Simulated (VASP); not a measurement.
# Sc(0001), layer by layer

A slab of 7 layers with Sc(0001) faces, not relaxed. Calculated in VASP with the PBE functional (a plane-wave cutoff of 300 eV and 15 × 15 × 1 k-points). The map gives each layer's density of states an atom. Energies come in steps of 0.2 eV.

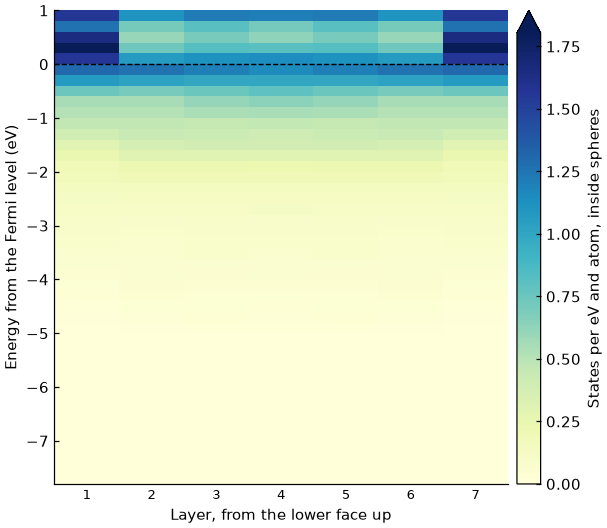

On average between 0 and 1 eV the outermost layers have 1.6 states per eV and atom, the middle layer 0.90.

The run (VASP, SCF and DOS, PBE, Sc, 7 atoms, k-mesh 15×15×1, cutoff 300 eV) took 71 s on 2 MPI ranks of AMD EPYC 9R45 (Zen 5), shared host.
